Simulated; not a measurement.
# interstitial Ge in Si: molecular dynamics, part 2 of 3

The plan is to see whether the interstitial stays in its void or moves on. The start is relaxed first. Runs: 150 steps of 3 fs under a Nosé-Hoover thermostat at 1200 K; 220 steps of 2 fs under a Langevin thermostat at 1680 K. The host cell (diamond) has 16 atoms; the extra atom is the last.

DFT PBE+D3(BJ), plane waves, PAW, scalar-relativistic, no spin polarisation. The steps go on from the part before.

### Step 5. The trajectory

The trajectory, every 6 steps (energies from step 0); msd is the mean square displacement from the start, the centre of mass held:

```tsv
time (fs)	T (K)	potential energy change (meV/atom)	conserved energy change (meV/atom)	msd Ge (Å²)	msd Si (Å²)
0.0	1200	0.0	0.00	0.000	0.000
18.0	617	72.3	0.98	0.005	0.025
36.0	778	54.6	0.39	0.021	0.064
54.0	516	91.6	0.77	0.056	0.114
72.0	480	101.6	0.63	0.105	0.159
90.0	475	109.7	0.80	0.164	0.191
108.0	667	95.8	0.64	0.244	0.213
126.0	610	111.9	0.89	0.354	0.243
144.0	808	95.1	0.69	0.506	0.277
162.0	825	101.0	0.88	0.709	0.319
180.0	894	100.1	0.85	0.954	0.367
198.0	954	100.9	0.77	1.202	0.422
216.0	843	123.1	0.99	1.435	0.480
234.0	934	121.2	0.90	1.671	0.526
252.0	1004	123.4	0.94	1.906	0.565
270.0	1090	124.4	0.91	2.097	0.623
288.0	1014	145.0	1.07	2.240	0.700
306.0	1236	128.7	0.82	2.361	0.738
324.0	1052	162.6	1.17	2.506	0.745
342.0	956	182.9	1.11	2.691	0.750
360.0	1263	155.5	0.76	2.855	0.775
378.0	1175	177.1	1.17	3.018	0.861
396.0	1149	189.7	1.22	3.247	0.958
414.0	1563	148.4	0.98	3.490	0.963
432.0	1449	170.2	1.11	3.595	0.930
450.0	1145	211.1	1.25	3.630	0.954
```

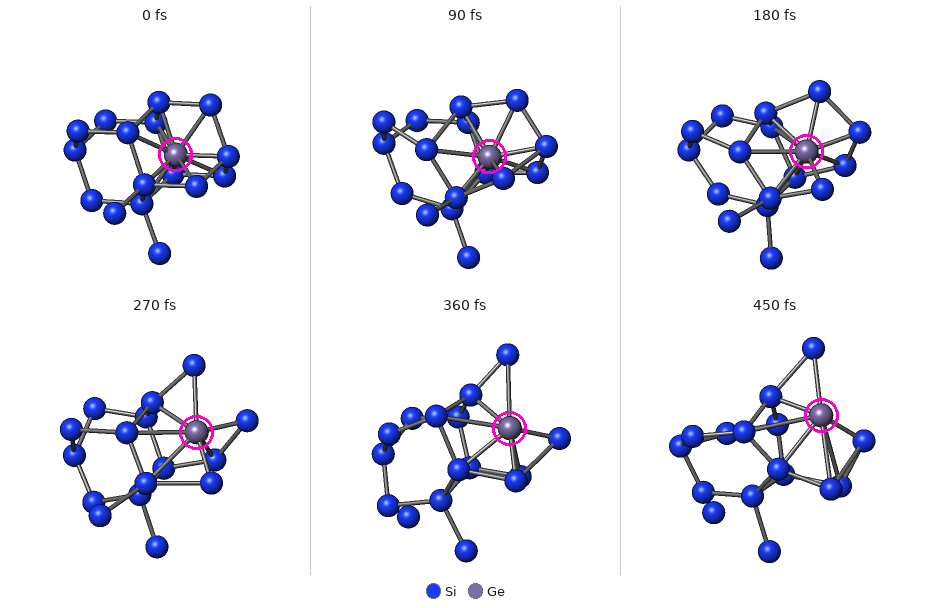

Six frames of the run, seen slightly off an axis. Each atom of the cell is drawn once, at one copy chosen for all pictures, so bonds across the cell's faces may be missing. Atoms are followed across the cell's faces. Sticks are the contacts of the first frame, kept unless stretched by 40 %.

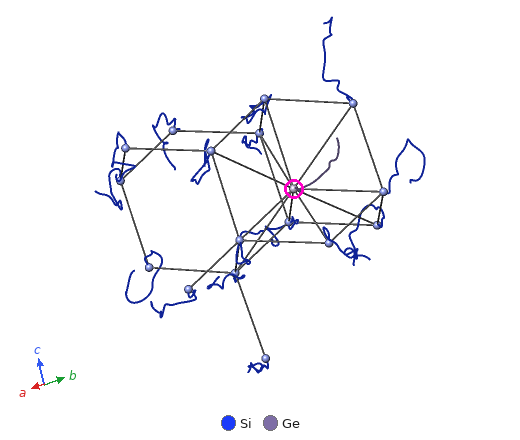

The track of every atom over the whole run, drawn from its starting place (pale balls).

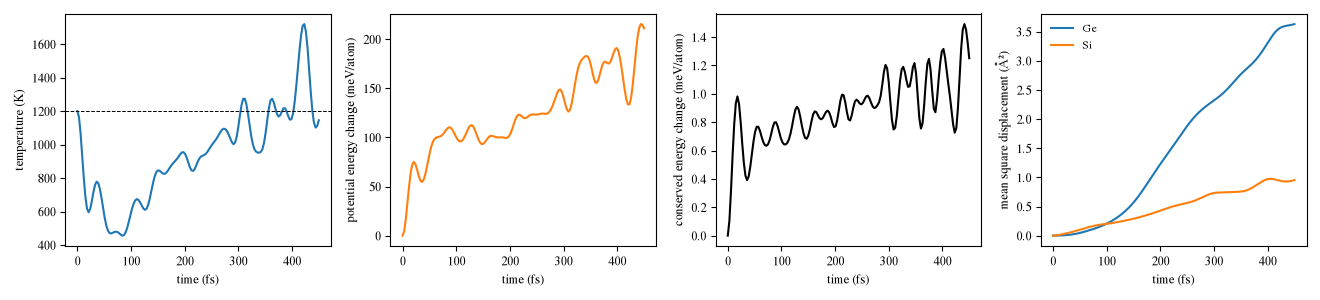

Traces against time; each panel has its own scale. The dashed line is the set temperature.

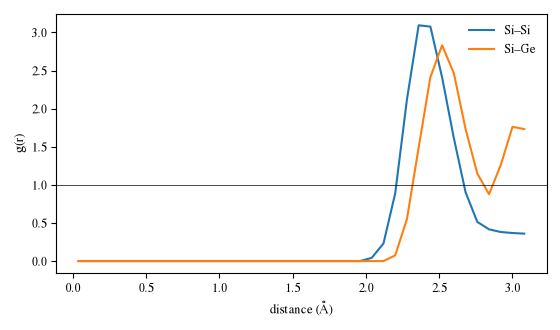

Pair distribution functions over the second half of the run, in bins of 0.08 Å, lightly smoothed, out to 3.1 Å.

First peaks of g(r) (not always the tallest), and, where a minimum follows, the mean number of second-named atoms round a first-named one up to the next minimum:

```tsv
pair	peak (Å)	height	minimum (Å)	neighbours
Si–Si	2.36	3.1	-	-
Si–Ge	2.52	2.8	-	-
```

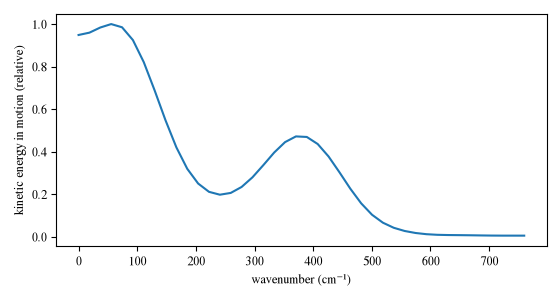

Power spectrum of the mass-weighted velocities; a run of 450 fs resolves no finer than about 150 cm⁻¹.

### Step 6. Frames from the trajectory

Extended XYZ, with forces in eV/Å:

```xyz
17
Lattice="0.000 5.430 5.430 5.430 0.000 5.430 5.430 5.430 0.000" Properties=species:S:1:pos:R:3:forces:R:3 pbc="T T T" time_fs=75.0 T=477 dE=1.7526
Si    0.059   -0.048   -0.273   -0.130    0.909   -1.385
Si    1.357    1.128    1.209    0.658    0.883    0.106
Si    2.866    2.645    0.065    0.016    0.171    0.524
Si    4.600    4.000    1.302   -1.117   -0.763    0.171
Si    2.719   -0.083    2.684    0.461    1.117   -0.396
Si    3.768    1.624    4.028    0.007   -0.732    0.622
Si    5.535    2.705    2.947   -0.496   -0.121    0.404
Si    6.956    4.104    4.149   -0.896   -0.924    0.470
Si    0.170    2.752    2.475   -0.154    0.025   -0.198
Si    1.524    4.257    3.665   -0.210    0.098    0.410
Si    3.006    5.775    2.659   -0.530   -0.901    0.303
Si    4.314    7.044    4.053    0.236   -0.323    0.226
Si    1.934    2.833    5.563    1.070   -0.305    0.006
Si    3.862    3.883    6.752   -0.340   -0.301   -0.659
Si    5.153    5.217    5.275   -0.150   -0.197   -0.264
Si    6.186    6.502    6.927    1.201    0.344    0.050
Ge    8.228    5.432    5.761    0.376    1.019   -0.388
17
Lattice="0.000 5.430 5.430 5.430 0.000 5.430 5.430 5.430 0.000" Properties=species:S:1:pos:R:3:forces:R:3 pbc="T T T" time_fs=150.0 T=845 dE=1.5865
Si    0.221    0.364   -0.540   -1.063   -0.042   -0.681
Si    1.448    1.369    1.094    0.697    0.567    0.435
Si    3.080    2.707   -0.146   -0.482    0.513    1.155
Si    4.940    3.959    0.917   -0.221   -0.639    0.222
Si    2.450   -0.120    2.642    0.859    1.407   -0.503
Si    3.475    1.598    4.114    0.473   -0.778   -0.795
Si    5.255    2.605    2.965   -0.267    0.687   -0.182
Si    6.906    3.886    4.066   -1.363   -0.132    1.032
Si   -0.102    2.781    2.215    0.045   -0.494    0.116
Si    1.157    4.030    3.709    0.639    0.863   -0.237
Si    2.894    5.499    3.053   -0.587   -0.306   -0.481
Si    4.492    6.954    4.012    0.112   -1.286   -0.208
Si    1.824    2.667    5.486   -0.091    0.198    0.645
Si    3.588    3.909    6.558    0.192    0.387   -0.227
Si    5.316    5.167    5.412    0.019    0.091   -0.246
Si    6.356    6.452    7.140    0.518   -0.170   -0.095
Ge    8.503    5.629    6.064    0.521   -0.865    0.052
17
Lattice="0.000 5.430 5.430 5.430 0.000 5.430 5.430 5.430 0.000" Properties=species:S:1:pos:R:3:forces:R:3 pbc="T T T" time_fs=225.0 T=902 dE=2.0433
Si    0.079    0.657   -0.875    1.535   -0.025    0.157
Si    1.461    1.779    1.127   -0.786   -0.917   -0.112
Si    3.063    2.923   -0.242   -0.686    0.475    0.371
Si    5.355    3.733    0.484   -0.576   -0.086    1.298
Si    2.225   -0.086    2.462    0.686    1.225   -0.249
Si    3.385    1.466    4.059   -0.445   -0.478   -1.358
Si    4.839    2.994    2.776    0.192    0.030    0.331
Si    6.679    4.026    4.047   -1.073    0.221    0.777
Si   -0.510    2.496    2.332   -0.041   -0.578   -0.412
Si    0.664    3.875    3.752    1.388    0.801   -0.369
Si    2.672    4.918    2.936    0.230    0.292    0.382
Si    4.042    6.559    4.130    0.284   -0.588   -0.494
Si    2.138    2.658    5.599   -0.873   -0.670   -0.145
Si    3.627    4.075    6.490    1.054    0.626    1.050
Si    5.438    5.426    5.761    0.139   -0.103   -0.858
Si    6.569    6.758    7.505   -0.295   -0.534   -0.764
Ge    9.112    5.463    6.201   -0.730    0.308    0.396
17
Lattice="0.000 5.430 5.430 5.430 0.000 5.430 5.430 5.430 0.000" Properties=species:S:1:pos:R:3:forces:R:3 pbc="T T T" time_fs=300.0 T=1106 dE=2.3946
Si    0.694    0.774   -1.613    0.057   -0.628    1.232
Si    1.039    1.567    0.852   -0.762   -1.320    0.722
Si    2.395    3.133    0.020    0.942    0.977   -0.814
Si    5.224    3.200    0.665   -0.552    0.388    0.114
Si    2.192    0.043    2.344    1.050    0.746    0.141
Si    3.797    1.270    4.013   -1.537   -0.491    0.196
Si    4.559    3.199    3.110    1.516    0.064   -0.634
Si    6.356    4.491    3.964   -0.311   -0.676    1.204
Si   -0.680    2.121    2.557    0.381    0.753    0.334
Si    0.872    3.703    3.873    0.292   -0.177    0.224
Si    2.898    4.650    2.821   -1.771    0.726    0.284
Si    3.378    6.556    4.378    0.105    0.768   -0.781
Si    2.537    2.833    5.589   -0.788   -1.102   -1.563
Si    3.889    4.051    6.905    0.345    0.844    0.240
Si    5.126    5.730    5.652    0.522   -0.914    0.154
Si    6.667    6.836    7.089    0.329    0.187   -0.735
Ge    9.414    5.502    6.249    0.185   -0.144   -0.317
17
Lattice="0.000 5.430 5.430 5.430 0.000 5.430 5.430 5.430 0.000" Properties=species:S:1:pos:R:3:forces:R:3 pbc="T T T" time_fs=375.0 T=1168 dE=3.0008
Si    0.924    0.619   -1.850    2.041    0.274   -0.321
Si    0.953    1.226    1.248   -1.374    0.563   -0.294
Si    2.067    3.207    0.677   -0.810   -0.789   -2.553
Si    4.475    2.853    0.590    0.959    0.441    0.164
Si    2.264    0.117    2.702    1.972    0.135    0.325
Si    4.200    1.198    3.907   -2.576   -0.172    0.738
Si    4.615    3.273    3.002    0.418    0.882   -0.428
Si    6.411    4.582    4.268   -0.769   -1.637    0.926
Si   -0.633    2.451    2.727    1.365    1.048   -0.348
Si    0.811    3.859    4.348   -0.087   -1.069   -0.254
Si    2.645    4.548    2.318   -0.451    0.542    2.537
Si    3.229    6.981    4.118   -1.253   -0.604    0.406
Si    2.872    2.891    5.199   -1.072   -0.643   -0.283
Si    3.744    4.175    6.929    0.403    0.384   -0.459
Si    4.812    5.837    5.429    0.147   -0.622    0.865
Si    6.959    6.501    6.564    0.005    0.432    0.359
Ge    9.644    5.440    6.266    1.082    0.836   -1.380
17
Lattice="0.000 5.430 5.430 5.430 0.000 5.430 5.430 5.430 0.000" Properties=species:S:1:pos:R:3:forces:R:3 pbc="T T T" time_fs=450.0 T=1145 dE=3.5881
Si    1.031    0.871   -1.917    0.727    1.069    0.333
Si    0.712    1.185    2.193   -0.871    0.782   -1.631
Si    1.977    2.617    0.561   -1.071    0.203   -0.321
Si    4.345    2.947    0.541   -0.205   -0.480   -2.449
Si    2.386   -0.125    3.114    1.239    0.598   -1.170
Si    3.765    1.609    4.019    0.166   -1.136   -0.015
Si    4.589    3.298    2.640    0.336    0.904    2.677
Si    6.185    4.243    4.192   -0.340   -1.360    1.077
Si   -0.497    3.237    2.819    0.231   -0.982   -0.787
Si    0.747    4.122    4.488   -0.016    0.334   -0.124
Si    2.413    4.355    2.677    0.499    0.156   -0.765
Si    3.758    6.952    3.824   -0.799   -1.054    0.489
Si    2.247    2.653    5.421    0.529    0.545   -0.081
Si    3.487    4.172    6.651    0.878    1.549    0.717
Si    5.145    5.852    5.550   -1.588   -0.819   -0.363
Si    7.154    6.228    6.589    0.404   -0.915    1.419
Ge    9.995    5.479    5.807   -0.120    0.606    0.992
```

On run 1: Against a set 1200 K the second half averages 1152 K with a spread of 190 K (in equilibrium 17 atoms would scatter by about 245 K, over a far longer run). The conserved energy strays from its start by at most 1.49 meV/atom, 1.3 % of the mean kinetic energy, so a step of 3 fs is short enough over this time. By the end 2 of 17 atoms (1 Si, 1 Ge) stand more than 1.63 Å from where they began, which a hop or a large turn of a group can both give. The interstitial Ge17 strays up to 2.21 Å from where this run began and ends 2.21 Å from it (the host's drift taken out).

### Step 7. Run 2

220 steps of 2 fs under a Langevin thermostat at 1680 K, starting from the last frame of an earlier run, with new velocities.

input.yaml reads:

```yaml
accuracy: low
crystal:
  lattice:
    - [0.0, 5.43, 5.43]
    - [5.43, 0.0, 5.43]
    - [5.43, 5.43, 0.0]
  atoms:
    - { symbol: Si, position: [-0.19117679, -0.16179049, 0.35165617] }
    - { symbol: Si, position: [0.24548057, 0.15844842, -0.02726083] }
    - { symbol: Si, position: [0.11060953, -0.00736962, 0.37138915] }
    - { symbol: Si, position: [-0.0789162, 0.17849045, 0.62170675] }
    - { symbol: Si, position: [0.05559661, 0.51790904, -0.07857011] }
    - { symbol: Si, position: [0.17159832, 0.56851808, 0.12480898] }
    - { symbol: Si, position: [0.12421753, 0.36197552, 0.48307574] }
    - { symbol: Si, position: [0.20720565, 0.56485091, 0.574188] }
    - { symbol: Si, position: [0.60341744, -0.08422186, -0.00727384] }
    - { symbol: Si, position: [0.72407303, 0.1024572, 0.03502878] }
    - { symbol: Si, position: [0.42529754, 0.06776574, 0.37665479] }
    - { symbol: Si, position: [0.64624382, 0.05800824, 0.63401203] }
    - { symbol: Si, position: [0.53652683, 0.4617645, -0.04796156] }
    - { symbol: Si, position: [0.67548116, 0.54937698, 0.09285841] }
    - { symbol: Si, position: [0.57612998, 0.4458893, 0.5016344] }
    - { symbol: Si, position: [0.52147655, 0.69198999, 0.62546768] }
    - { symbol: Ge, position: [0.1188622, 0.95058028, 0.89007807] }
basis:
  ecutwfc: 420.0
kpoints:
  mp_grid: { grid: [2, 2, 2] }
hamiltonian:
  xc: pbe
  dispersion: d3bj
  pseudopotentials: { kind: paw, paw: { folder: soft_1 } }
scf:
  occupations: { method: fermi_dirac, width: 0.05 }
  lower_state_search: "off"
md:
  timestep: 2
  n_steps: 220
  ensemble: nvt_langevin
  temperature: 1680.0
  initial_velocities: maxwell_boltzmann
  seed: 389038
  friction: 0.005
```

Run with:

```bash
> dft run input.yaml --threads 1 --pin off --max-ram 3072MiB --backend cpu --events-out ev --progress --plain --runs-dir out
```

Output (excerpt; [...] marks lines left out):

```text
Warning: md: disabling space-group detection — thermal motion breaks the input geometry's symmetry, so no spatial operation reduces the k-mesh or symmetrises the density; time reversal is kept, so that k and −k are solved as one point where they differ and the mesh holds both, and exact [...]
Warning: RAYON_NUM_THREADS=1 ignored (pool sized by the plan → 1); use --threads N
[...]
Pseudopotentials: kind: paw
Pseudopotential: Si, paw, valence charge 4, recommended cutoff 420 eV (normal), <dir>
Pseudopotential: Ge, paw, valence charge 14, recommended cutoff 420 eV (normal), <dir>
Functional definition: PBE
[...]
Crystal: 17 atoms, lattice volume = 320.206 Å³
[...]
k-points: 8
[...]
SCF iter   1: F=—  HF=-14466.990317 eV  |F-HF|=—  |Δ(HF+E_count)|=         —  Δρ=4.04e-2  dr2=6.31e0  ethr=3.10e-3  ⟨swp⟩=7.8  Hψ=2361  notcnv=0  defer=20
[...]
WARN: dispersion: an atom stands within reach of a switch of its C6 between two reference coordination numbers of its element: through that C6 alone, e_disp changes by 0.025 eV or more while the distances to its neighbours run over a stretch of 0.05 Å that contains this geometry (sites [...]
md step     0: t =     0.00 fs  T =  1581.2 K  F+E_penalty+E_count = -14465.44681030 eV  E_kin = 3.474509 eV  (10 SCF iters)
[...]
md step     1: t =     2.00 fs  T =  1531.5 K  F+E_penalty+E_count = -14465.52203121 eV  E_kin = 3.365393 eV  (8 SCF iters)
[...]
SCF iter   4: F=—  HF=-14465.582331 eV  |F-HF|=—  |Δ(HF+E_count)|=   2.29e-5  Δρ=3.54e-5  dr2=6.50e-6  ethr=6.05e-8  ⟨swp⟩=2.0  Hψ=739  notcnv=0
[...]
```

### Step 8. The log goes on: dynamics from the last frame of the run before

The log, continued (excerpt; [...] marks lines left out):

```text
WARN: dispersion: an atom stands within reach of a switch of its C6 between two reference coordination numbers of its element: through that C6 alone, e_disp changes by 0.025 eV or more while the distances to its neighbours run over a stretch of 0.05 Å that contains this geometry (sites [...]
md step     2: t =     4.00 fs  T =  1622.4 K  F+E_penalty+E_count = -14465.58229787 eV  E_kin = 3.565182 eV  (8 SCF iters)
[...]
md step     7: t =    14.00 fs  T =  1780.2 K  F+E_penalty+E_count = -14465.57848245 eV  E_kin = 3.911888 eV  (6 SCF iters)
[...]
  atom   1  Si     0.47825717     0.44517045     0.58950573
  atom   2  Si     0.27377909     0.10367862    -0.70510045
  atom   3  Si     0.36523511     0.02571463     0.50732919
  atom   4  Si    -1.33297082     1.19921195    -0.05003643
  atom   5  Si    -0.41452965    -0.50144671    -0.58923738
  atom   6  Si    -0.15563259     0.02285727     1.25304767
  atom   7  Si     0.21365084     0.82085894    -0.48754065
  atom   8  Si     0.33225884    -0.03267948     0.01248154
[...]
--- Band table (eV; the first three rows and the last of 8) ---
[...]
--- MD trajectory: 220 steps, t = 0.0 → 440.0 fs ---
  final state: T = 1036.0 K   F+E_penalty+E_count = -14463.40664030 eV   E_kin = 2.276554 eV
```

Run time: 21 min. Hardware: 1 thread of Arm Neoverse V2, shared host; peak memory 0.63 GiB.

### Step 9. The trajectory

The trajectory, every 12 steps (energies from step 0); msd is the mean square displacement from the start, the centre of mass held:

```tsv
time (fs)	T (K)	potential energy change (meV/atom)	msd Si (Å²)	msd Ge (Å²)
0.0	1581	0.0	0.000	0.000
24.0	1548	9.0	0.073	0.047
48.0	1802	6.9	0.212	0.176
72.0	1952	9.9	0.330	0.398
96.0	1748	57.7	0.471	0.496
120.0	1955	62.0	0.651	0.630
144.0	2007	94.3	0.689	0.915
168.0	1895	93.8	0.710	1.202
192.0	1762	81.8	0.810	1.272
216.0	1792	109.4	1.035	1.309
240.0	1587	98.0	1.223	1.325
264.0	1555	116.9	1.347	1.267
288.0	1241	141.3	1.593	1.093
312.0	1487	88.5	1.759	0.968
336.0	952	122.0	1.885	0.884
360.0	1575	95.7	1.935	0.939
384.0	1789	69.7	2.089	0.872
408.0	1550	83.9	2.328	0.777
432.0	1258	111.9	2.499	0.962
440.0	1036	120.0	2.511	1.082
```

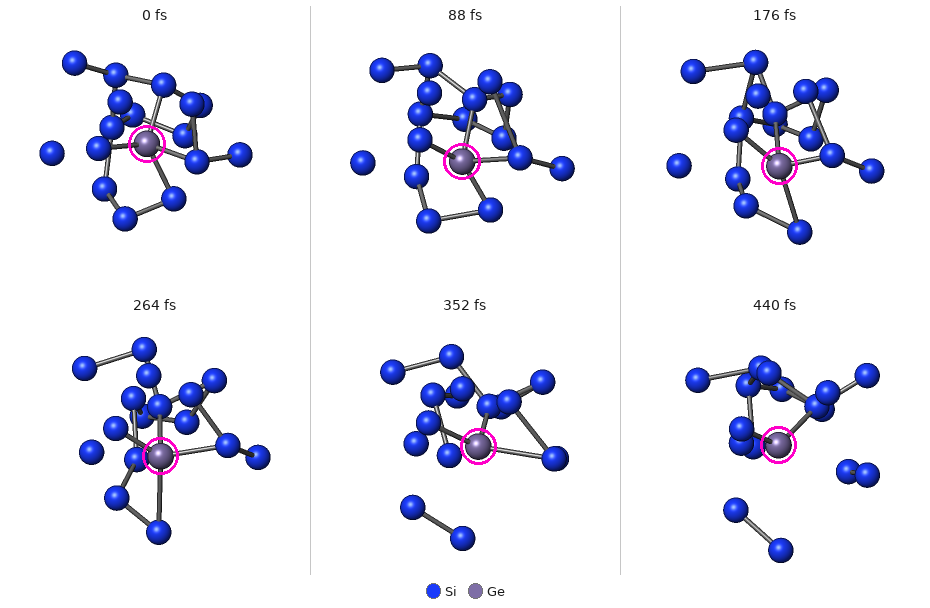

Six frames of the run, seen from a free direction. Each atom of the cell is drawn once, at one copy chosen for all pictures, so bonds across the cell's faces may be missing. Atoms are followed across the cell's faces. Sticks are the contacts of the first frame, kept unless stretched by 40 %.

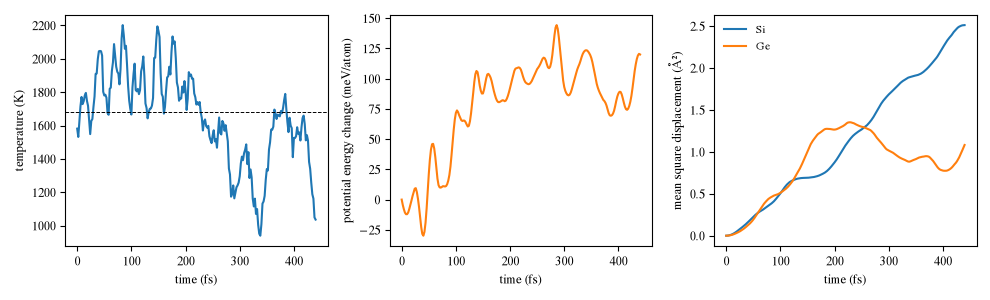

Traces against time; each panel has its own scale. The dashed line is the set temperature.

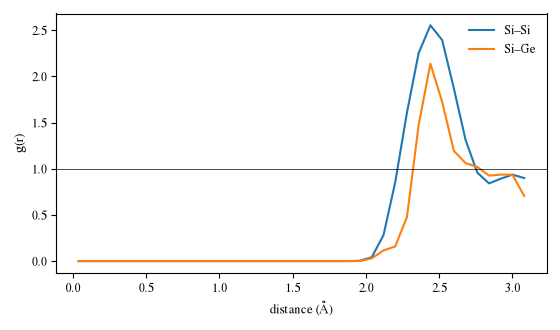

Pair distribution functions over the second half of the run, in bins of 0.08 Å, lightly smoothed, out to 3.1 Å.

First peaks of g(r) (not always the tallest), and, where a minimum follows, the mean number of second-named atoms round a first-named one up to the next minimum:

```tsv
pair	peak (Å)	height	minimum (Å)	neighbours
Si–Si	2.44	2.6	-	-
Si–Ge	2.44	2.1	-	-
```

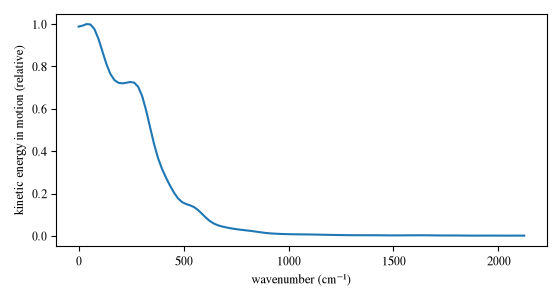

Power spectrum of the mass-weighted velocities; a run of 440 fs resolves no finer than about 150 cm⁻¹.

Maxima of the velocity power spectrum (cm⁻¹, relative height; resolution about 150 cm⁻¹): 250 (73).

(Part 2 of 3 ends here.)
